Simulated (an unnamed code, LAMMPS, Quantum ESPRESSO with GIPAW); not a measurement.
# 29Si and 27Al NMR of a model of lanthanum aluminosilicate glass, part 2 of 3

LAMMPS, the unnamed code and Quantum ESPRESSO with GIPAW; PBE.

So far. Step 1 (Making the glass): After the quench: divalent ions replaced, three for two, by La3.

## 2. DFT relaxation (continued)

Level of this step: DFT, PBE, plane waves, PAW, scalar-relativistic, relaxation; PAW set soft_1 (unnamed code).

Step by step (22 of 38):

```tsv
step	energy less that of the first step (eV)	largest force component (eV/Å)	pressure (GPa)	volume (Å³)
1	0.0000	4.3320	5.99	531.47
3	-5.7323	1.4734	1.46	552.08
5	-6.7981	0.7051	-0.87	572.57
6	-7.0520	0.5066	-0.56	573.48
8	-7.4594	0.3042	-0.28	576.33
10	-7.5196	0.2453	0.17	572.47
12	-7.5829	0.2976	-0.22	571.78
13	-7.6059	0.1890	-0.14	570.91
15	-7.7523	0.2915	-0.20	571.56
17	-8.0223	0.2458	-0.01	575.05
19	-8.0681	0.1428	0.02	575.06
20	-8.1162	0.1376	0.07	575.46
22	-8.1897	0.3758	-0.64	575.58
24	-8.2893	0.3722	0.18	573.83
26	-8.3266	0.1243	0.25	573.79
27	-8.3060	0.2934	-0.17	576.61
29	-8.3422	0.0526	-0.02	574.34
31	-8.3434	0.0367	0.01	574.17
33	-8.5893	0.0918	-0.11	580.15
34	-8.5967	0.1299	0.00	580.00
36	-8.5981	0.1086	0.01	581.01
38*	-8.6148	0.0280	0.00	580.80
```

Relaxation steps marked * repeat the geometry before them on a plane-wave basis chosen anew for their cell, so energy and pressure can jump there. Other such steps can lie between the rows shown. Relaxation steps 9, 18, 25, 27, 36 were tried and not accepted.

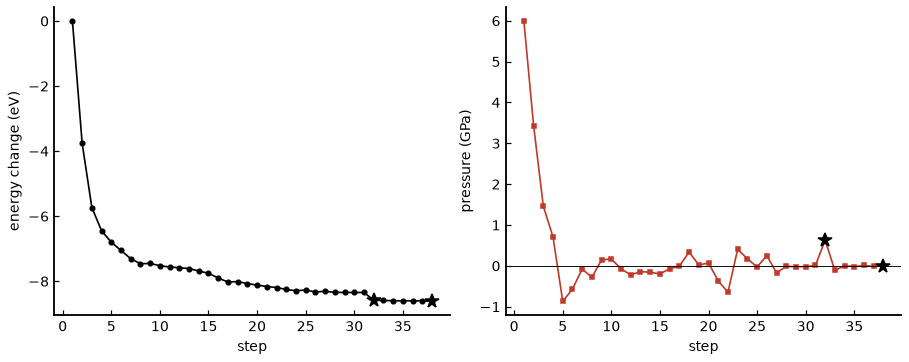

Energy and pressure along the relaxation. Stars mark steps on a basis chosen anew.

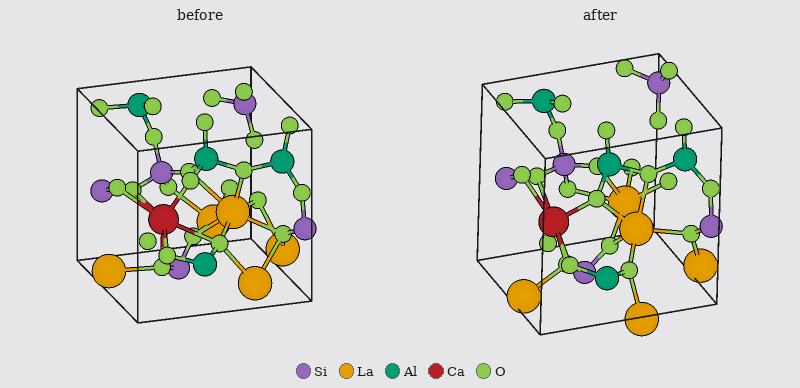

Before and after, at one scale. Bonds to atoms that aren't drawn are left out.

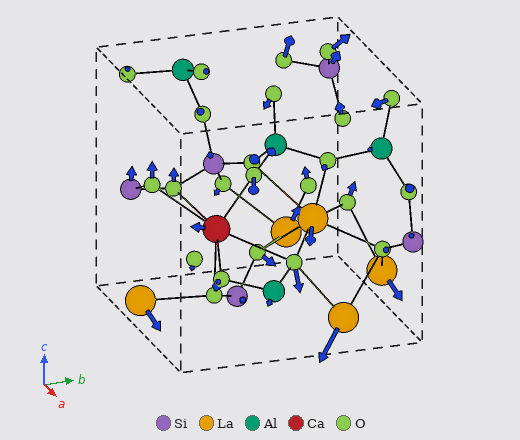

Displacements in the relaxation, scaled, measured against the changing cell; the longest in the cell stands for 1.70 Å. Bonds to atoms that aren't drawn are left out. Some periodic images of atoms are drawn too.

```tsv
cell as run	before	after	change
a (Å)	8.100	8.673	+7.1 %
b (Å)	8.100	8.277	+2.2 %
c (Å)	8.100	8.151	+0.6 %
α (°)	90.00	84.93	-5.6 %
β (°)	90.00	94.69	+5.2 %
γ (°)	90.00	91.40	+1.6 %
volume (Å³/atom)	14.36	15.70	+9.3 %
```

The atoms that moved most (Å, as changes of fractional coordinates times the final cell):

```tsv
atom	dx	dy	dz	length
La9	0.633	-1.039	-1.189	1.702
O19	0.715	0.023	1.174	1.375
O18	-0.729	0.247	-1.025	1.282
La6	0.764	0.345	-0.698	1.091
La8	0.894	-0.403	-0.459	1.083
O17	0.449	0.630	0.696	1.040
O29	0.442	0.059	-0.934	1.035
O28	0.405	-0.845	-0.019	0.937
```

Final coordinates:

```xyz
37
Lattice="8.6659 -0.0960 -0.3417 -0.0960 8.2685 0.3613 -0.3417 0.3613 8.1355" Properties=species:S:1:pos:R:3 pbc="T T T"
Si    4.2925    3.5087    0.5542
Si    1.4247    7.9646    7.8838
Si    7.5091    8.2854    3.2882
Si    1.8228    3.4153    4.7559
Si    2.9599    0.3255    4.9039
La    5.1758    0.3646    0.1448
La    1.8894    6.2365    2.6219
La    5.8520    5.3772    2.9359
La    7.7006    4.9823   -0.5956
Al    4.6133    4.5402    5.6355
Al    8.5398    3.0678    1.8793
Al    1.0597    2.7414    7.5639
Al    5.7968    7.6653    5.9102
Ca    5.3237    1.7076    3.5383
O     3.9787    4.7864    1.5364
O     2.9822    4.5686    4.9481
O     2.7106    7.9934    8.9230
O     5.5679    3.6240    4.4756
O     0.5852    6.6659    8.4275
O     4.4808    0.5195    5.6031
O     0.7539    3.4686    5.9731
O     2.5198    1.9039    4.6449
O     0.6722    1.0526    7.5982
O     5.1564    2.3864    1.3990
O    -0.0534    7.2222    3.4460
O     0.3149    3.1914    0.5229
O     4.9194    4.3025    7.3760
O     6.2110    7.4596    7.5977
O     7.4555    4.4795    1.6813
O     3.0759    7.8392    3.8581
O     1.9323    7.7631    6.3142
O     5.5187    6.0527    5.3145
O     1.1452    3.8122    3.3042
O     6.9180    8.4729    4.8315
O     2.7405    3.0167    8.0125
O     6.0952    7.8447    2.4806
O     7.9271    1.5484    2.4662
```

## 3. Electric field gradients

Quadrupolar couplings follow from the ground-state density, with its shape near the nuclei restored by PAW, so they come from a single point.

This step: DFT, PBE, plane waves, PAW, scalar-relativistic, field gradients; PAW set soft_1, on the relaxed atoms.

input.yaml

```yaml
crystal:
  lattice:
    - [8.66590783, -0.09602983, -0.34166573]
    - [-0.09602983, 8.26851094, 0.36127464]
    - [-0.34166573, 0.36127464, 8.13550621]
  atoms:
    - { symbol: Si, position: [0.50283425, 0.42712041, 0.07027022] }
    - { symbol: Si, position: [0.21158293, 0.92476493, 0.93687639] }
[... 29 atom lines left out ...]
    - { symbol: O, position: [0.67032913, 0.71141646, 0.64980606] }
    - { symbol: O, position: [0.15257774, 0.4456636, 0.39276264] }
    - { symbol: O, position: [0.83250366, 1.00887457, 0.58404506] }
    - { symbol: O, position: [0.35870963, 0.32594715, 0.9854656] }
    - { symbol: O, position: [0.72538731, 0.94434165, 0.29343597] }
    - { symbol: O, position: [0.92995307, 0.1834681, 0.33404588] }
  symmetry: { detect: false }
kpoints:
  mp_grid: { grid: [2, 2, 2] }
scf:
  occupations: { method: fixed }
hamiltonian:
  xc: pbe
  pseudopotentials: { kind: paw, frozen_core: stored, paw: { folder: soft_1 } }
output:
  forces: true
  stress: true
  efg:
    quadrupole_moments_barn: { La: 0.206, Al: 0.1466, Ca: -0.0408, O: -0.02558 }
  write_density: true
  write_potential: true
  elf: true
  volumetric_format: npy
```

On the command line:

```
$ dft run input.yaml --threads 4 --pin off --max-ram 14336MiB --backend cpu --events-out ev --progress --plain --runs-dir out
```

Numbers of over 12 decimals in the logs are rounded to 6 here.

Log:

```text
[... set-up, SCF cycles and energies left out ...]
--- PAW observables at the nuclei: V_zz in 10²¹ V/m², potentials from the cell's mean, atoms counted from 1 ---
  atom   1  Si V_zz =    -2.058712   η = 0.8533   by run symmetry: not_imposed
            electrostatic potential = -1357.000846 V   contact ρ = none
  atom   2  Si V_zz =    -2.234099   η = 0.3783   by run symmetry: not_imposed
            electrostatic potential = -1357.189113 V   contact ρ = none
  atom   3  Si V_zz =    -3.064992   η = 0.5188   by run symmetry: not_imposed
            electrostatic potential = -1357.021310 V   contact ρ = none
  atom   4  Si V_zz =    -2.129386   η = 0.9302   by run symmetry: not_imposed
            electrostatic potential = -1356.531548 V   contact ρ = none
  atom   5  Si V_zz =    -2.847372   η = 0.6134   by run symmetry: not_imposed
            electrostatic potential = -1356.393057 V   contact ρ = none
  atom   6  La V_zz =   -17.761015   η = 0.9977   by run symmetry: not_imposed   C_q = -88.4686 MHz
            electrostatic potential = -9871.133414 V   contact ρ = none
  atom   7  La V_zz =    +8.388497   η = 0.6635   by run symmetry: not_imposed   C_q = +41.7836 MHz
            electrostatic potential = -9870.733877 V   contact ρ = none
  atom   8  La V_zz =   +15.990415   η = 0.1454   by run symmetry: not_imposed   C_q = +79.6492 MHz
            electrostatic potential = -9871.413004 V   contact ρ = none
  atom   9  La V_zz =   +20.561558   η = 0.7337   by run symmetry: not_imposed   C_q = +102.4183 MHz
            electrostatic potential = -9871.014944 V   contact ρ = none
  atom  10  Al V_zz =    +2.122772   η = 0.6084   by run symmetry: not_imposed   C_q = +7.5247 MHz
            electrostatic potential = -1227.978017 V   contact ρ = none
  atom  11  Al V_zz =    +1.940744   η = 0.8687   by run symmetry: not_imposed   C_q = +6.8795 MHz
            electrostatic potential = -1227.893798 V   contact ρ = none
  atom  12  Al V_zz =    +0.855911   η = 0.7343   by run symmetry: not_imposed   C_q = +3.0340 MHz
            electrostatic potential = -1228.590048 V   contact ρ = none
  atom  13  Al V_zz =    +1.953580   η = 0.8325   by run symmetry: not_imposed   C_q = +6.9250 MHz
            electrostatic potential = -1228.272625 V   contact ρ = none
  atom  14  Ca V_zz =    +5.551969   η = 0.0608   by run symmetry: not_imposed   C_q = -5.4772 MHz
            electrostatic potential = -2213.809216 V   contact ρ = none
  atom  15  O  V_zz =    +6.032326   η = 0.4455   by run symmetry: not_imposed   C_q = -3.7311 MHz
            electrostatic potential = -621.508563 V   contact ρ = none
  atom  16  O  V_zz =    +6.378655   η = 0.8979   by run symmetry: not_imposed   C_q = -3.9453 MHz
            electrostatic potential = -621.149958 V   contact ρ = none
  atom  17  O  V_zz =    +4.664938   η = 0.8817   by run symmetry: not_imposed   C_q = -2.8854 MHz
            electrostatic potential = -621.531867 V   contact ρ = none
  atom  18  O  V_zz =    +2.501614   η = 0.6785   by run symmetry: not_imposed   C_q = -1.5473 MHz
            electrostatic potential = -622.211570 V   contact ρ = none
  atom  19  O  V_zz =    +4.797869   η = 0.6990   by run symmetry: not_imposed   C_q = -2.9676 MHz
            electrostatic potential = -621.457237 V   contact ρ = none
  atom  20  O  V_zz =    +5.713037   η = 0.2920   by run symmetry: not_imposed   C_q = -3.5336 MHz
            electrostatic potential = -620.547647 V   contact ρ = none
  atom  21  O  V_zz =    +6.285004   η = 0.7248   by run symmetry: not_imposed   C_q = -3.8874 MHz
            electrostatic potential = -621.551137 V   contact ρ = none
  atom  22  O  V_zz =   +10.451432   η = 0.1948   by run symmetry: not_imposed   C_q = -6.4644 MHz
            electrostatic potential = -620.484539 V   contact ρ = none
  atom  23  O  V_zz =    +6.325021   η = 0.4444   by run symmetry: not_imposed   C_q = -3.9122 MHz
            electrostatic potential = -622.005114 V   contact ρ = none
  atom  24  O  V_zz =    +4.735539   η = 0.3423   by run symmetry: not_imposed   C_q = -2.9290 MHz
            electrostatic potential = -621.663746 V   contact ρ = none
  atom  25  O  V_zz =    +5.206169   η = 0.4650   by run symmetry: not_imposed   C_q = -3.2201 MHz
[...]
atom  26  O  V_zz =    +2.957772   η = 0.6295   by run symmetry: not_imposed   C_q = -1.8294 MHz
[...]
atom  27  O  V_zz =    +6.311232   η = 0.4755   by run symmetry: not_imposed   C_q = -3.9036 MHz
[...]
atom  28  O  V_zz =    +2.634945   η = 0.6875   by run symmetry: not_imposed   C_q = -1.6298 MHz
[...]
atom  29  O  V_zz =    +2.684568   η = 0.0314   by run symmetry: not_imposed   C_q = -1.6605 MHz
[...]
atom  30  O  V_zz =    +5.226056   η = 0.4145   by run symmetry: not_imposed   C_q = -3.2324 MHz
            electrostatic potential = -621.648055 V   contact ρ = none
  atom  31  O  V_zz =    +9.159632   η = 0.3917   by run symmetry: not_imposed   C_q = -5.6654 MHz
            electrostatic potential = -620.761869 V   contact ρ = none
  atom  32  O  V_zz =    +2.907394   η = 0.3918   by run symmetry: not_imposed   C_q = -1.7983 MHz
            electrostatic potential = -621.301721 V   contact ρ = none
  atom  33  O  V_zz =    +6.430801   η = 0.5948   by run symmetry: not_imposed   C_q = -3.9776 MHz
            electrostatic potential = -620.902111 V   contact ρ = none
  atom  34  O  V_zz =    +6.778634   η = 0.3114   by run symmetry: not_imposed   C_q = -4.1927 MHz
            electrostatic potential = -621.305371 V   contact ρ = none
  atom  35  O  V_zz =    +6.870340   η = 0.5387   by run symmetry: not_imposed   C_q = -4.2495 MHz
            electrostatic potential = -621.467374 V   contact ρ = none
  atom  36  O  V_zz =    +4.877525   η = 0.3777   by run symmetry: not_imposed   C_q = -3.0169 MHz
            electrostatic potential = -621.311401 V   contact ρ = none
  atom  37  O  V_zz =    +7.982959   η = 0.3393   by run symmetry: not_imposed   C_q = -4.9376 MHz
            electrostatic potential = -621.254625 V   contact ρ = none
--- Band table (eV; the first three rows and the last of 8) ---
[...]
```

The job ended after 35 s (4 threads of Arm Neoverse V1, shared host; peak memory 2.2 GiB; 2.2 min of CPU time).

The largest coupling is 102.4 MHz, on La9 (La[6]).

## 4. Ground state in pw.x

gipaw.x reads the ground state of pw.x, so the SCF is repeated there with files that carry the core reconstruction and a tight threshold. One k-point at (¼, ¼, ¼) stands for the zone, which converges faster than Γ at the same cost.

A patched development version of Quantum ESPRESSO. The PAW files were made with ld1.x from the pslibrary 1.0.0 recipes, with GIPAW reconstruction switched on.

scf.in

```
&control
  calculation = 'scf'
  prefix = 'x'
  outdir = './tmp/'
  pseudo_dir = './'
/
&system
  ibrav = 0
  nat = 37
  ntyp = 5
  ecutwfc = 75
  ecutrho = 540
  nbnd = 112
  nosym = .true.
/
&electrons
  conv_thr = 1.0d-09
  mixing_beta = 0.7
  electron_maxstep = 100
/
ATOMIC_SPECIES
  Si 28.085 Si.pbe-n-kjpaw_psl.1.0.0-gipaw.UPF
  La 138.905 La.pbe-spfn-kjpaw_psl.1.0.0-gipaw.UPF
  Al 26.982 Al.pbe-n-kjpaw_psl.1.0.0-gipaw.UPF
  Ca 40.078 Ca.pbe-spn-kjpaw_psl.1.0.0-gipaw.UPF
  O 15.999 O.pbe-n-kjpaw_psl.1.0.0-gipaw.UPF
CELL_PARAMETERS angstrom
  8.66590783 -0.09602983 -0.34166573
  -0.09602983 8.26851094 0.36127464
  -0.34166573 0.36127464 8.13550621
ATOMIC_POSITIONS crystal
  Si 0.50283425 0.42712041 0.07027022
  Si 0.21158293 0.92476493 0.93687639
  Si 0.89321372 0.99505170 0.39749932
  Si 0.23742845 0.39058613 0.57720702
  Si 0.36608401 0.01663617 0.61740822
  La 0.59941505 0.04927568 0.04078290
  La 0.23807422 0.74394320 0.29924074
  La 0.69667084 0.64261552 0.36160199
  La 0.89294470 0.61568748 -0.06305002
  Al 0.56550139 0.52537509 0.69311718
  Al 0.99967044 0.37142305 0.25648955
  Al 0.16194563 0.29308251 0.92352107
  Al 0.70716665 0.90398094 0.71602087
  Ca 0.63433527 0.19410031 0.45293963
  O 0.47272946 0.57636466 0.18311057
  O 0.37368231 0.53063484 0.60034544
  O 0.36526078 0.92417195 1.07109454
  O 0.66924039 0.42161264 0.55951093
  O 0.11569111 0.76352490 1.00684450
  O 0.54547637 0.03814150 0.70994238
  O 0.11977755 0.38934794 0.72193670
  O 0.31575842 0.20881093 0.57493085
  O 0.11540164 0.08779103 0.93490372
  O 0.60548683 0.28757503 0.18462455
  O 0.01856746 0.85679805 0.38630954
  O 0.04253370 0.38432660 0.04899712
  O 0.60897122 0.48763889 0.91056036
  O 0.76292767 0.87051988 0.92727877
  O 0.87498690 0.54233820 0.21932504
  O 0.38298059 0.93291308 0.44889193
  O 0.26249952 0.90929223 0.74677975
  O 0.67032913 0.71141646 0.64980606
  O 0.15257774 0.44566360 0.39276264
  O 0.83250366 1.00887457 0.58404506
  O 0.35870963 0.32594715 0.98546560
  O 0.72538731 0.94434165 0.29343597
  O 0.92995307 0.18346810 0.33404588
K_POINTS crystal
  1
  0.25 0.25 0.25 1
```

On the command line:

```
$ mpirun -np 4 pw.x -in scf.in > scf.out
```

Log:

```text
bravais-lattice index     =            0
     lattice parameter (alat)  =      16.3899  a.u.
     unit-cell volume          =    3919.4003 (a.u.)^3
     number of atoms/cell      =           37
     number of atomic types    =            5
     number of electrons       =       224.00
     number of Kohn-Sham states=          112
     kinetic-energy cutoff     =      75.0000  Ry
     charge density cutoff     =     540.0000  Ry
     scf convergence threshold =      1.0E-09
     mixing beta               =       0.7000
     number of iterations used =            8  plain     mixing
     Exchange-correlation= SLA-PW-PBX-PBC
                           (   1   4   3   4   0   0   0)
[...]
Si                4.00    28.08500     Si( 1.00)
     La               11.00   138.90500     La( 1.00)
     Al                3.00    26.98200     Al( 1.00)
     Ca               10.00    40.07800     Ca( 1.00)
     O                 6.00    15.99900     O ( 1.00)

     No symmetry found
[...]
number of k points=     1
[...]
Dense  grid:   830539 G-vectors     FFT dimensions: ( 125, 120, 120)

     Smooth grid:   343949 G-vectors     FFT dimensions: (  96,  90,  90)

     Check: negative core charge=   -0.000001

     Initial potential from superposition of free atoms

     starting charge     223.8641, renormalised to     224.0000
     Starting wfcs are  216 randomized atomic wfcs

     Self-consistent Calculation

     iteration #  1     ecut=    75.00 Ry     beta= 0.70
     Davidson diagonalization with overlap
     ethr =  1.00E-02,  avg # of iterations =  2.0

     total energy              =   -3313.93493927 Ry
     estimated scf accuracy    <      12.61854294 Ry

     iteration #  2     ecut=    75.00 Ry     beta= 0.70
     Davidson diagonalization with overlap
     ethr =  5.63E-03,  avg # of iterations =  5.0

     total energy              =   -3319.79480347 Ry
     estimated scf accuracy    <       6.88727635 Ry

     iteration #  3     ecut=    75.00 Ry     beta= 0.70
     Davidson diagonalization with overlap
     ethr =  3.07E-03,  avg # of iterations =  2.0

     total energy              =   -3319.58212219 Ry
     estimated scf accuracy    <       1.88925179 Ry

     iteration #  4     ecut=    75.00 Ry     beta= 0.70
     Davidson diagonalization with overlap
     ethr =  8.43E-04,  avg # of iterations =  7.0

     total energy              =   -3320.86024039 Ry
     estimated scf accuracy    <       0.75274484 Ry

     iteration #  5     ecut=    75.00 Ry     beta= 0.70
     Davidson diagonalization with overlap
     ethr =  3.36E-04,  avg # of iterations =  9.0

     total energy              =   -3321.42023064 Ry
     estimated scf accuracy    <       0.49148408 Ry

     iteration #  6     ecut=    75.00 Ry     beta= 0.70
     Davidson diagonalization with overlap
     ethr =  2.19E-04,  avg # of iterations =  2.0

     total energy              =   -3321.14298845 Ry
     estimated scf accuracy    <       0.72285355 Ry

[...]
c_bands:  2 eigenvalues not converged
[...]
total energy              =   -3321.22609333 Ry
[...]
iteration # 43     ecut=    75.00 Ry     beta= 0.70
     Davidson diagonalization with overlap
     c_bands:  5 eigenvalues not converged
     ethr =  6.25E-13,  avg # of iterations = 20.0

     total energy              =   -3321.22609332 Ry
     estimated scf accuracy    <       0.00000003 Ry

     iteration # 44     ecut=    75.00 Ry     beta= 0.70
     Davidson diagonalization with overlap
     ethr =  6.25E-13,  avg # of iterations =  7.0

     total energy              =   -3321.22609332 Ry
     estimated scf accuracy    <          4.7E-09 Ry

     iteration # 45     ecut=    75.00 Ry     beta= 0.70
     Davidson diagonalization with overlap
     ethr =  6.25E-13,  avg # of iterations =  6.0

     End of self-consistent calculation
     [one-electron energies left out]

!    total energy              =   -3321.22609332 Ry
     total all-electron energy =    -77618.087436 Ry
     estimated scf accuracy    <          7.9E-10 Ry

     The total energy is the sum of the following terms:
     one-electron contribution =    -513.44341200 Ry
     hartree contribution      =     383.74760037 Ry
     xc contribution           =    -520.29641913 Ry
     ewald contribution        =    -739.70938447 Ry
     one-center paw contrib.   =   -1931.52447809 Ry

     convergence has been achieved in  45 iterations
[...]
JOB DONE.
```

[end of part 2 of 3]

[Banner, clock, file and message-heading lines were taken out of the pw.x and gipaw.x logs.]

[Logs are printed without paths, hosts, clocks, repeated set-up lines and the standing remarks that a program may print on its own settings, such as how far it seeks lower states.]

[Hosts, paths, dates, database ids (printed as entryN), source tags and the programs' standing remarks are cut or masked in the printed files.]

[Where a shifted k mesh is named, it is that of the shielding runs; field gradients and relaxations by the unnamed code can have run on the unshifted mesh.]

[This study's Quantum ESPRESSO runs used a patched development version (8.0dev).]
